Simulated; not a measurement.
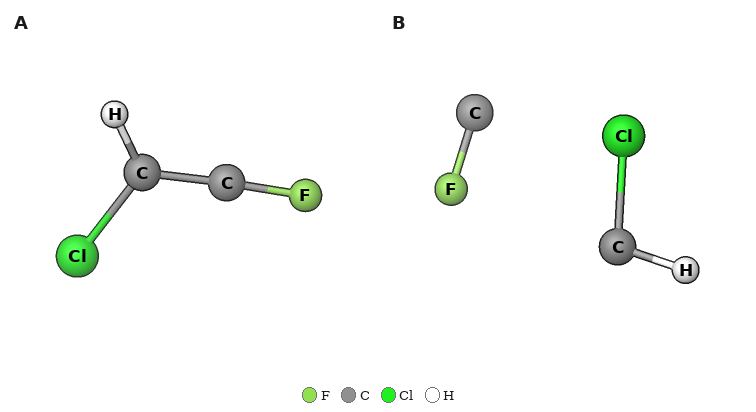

2 stationary structures of one formula. Charge +1, singlet. Geometries: PBE0-D4/def2-TZVP. Electronic energies: RHF-CCSD(T) (frozen core)/def2-TZVPP, without zero-point energy. No frequency run is at hand to confirm each as a minimum.

Which is lowest in energy, and by how much?

Answer. A is lowest (Cs); B lies 80.5 kcal/mol above it (Cs).

Time and hardware: of two timed runs behind this (CCSD(T)/def2-TZVPP), the shorter took 19 s of wall time and the longer 20 s, on 2 threads of Intel Xeon Platinum 8259CL. Shared hosts; development build.
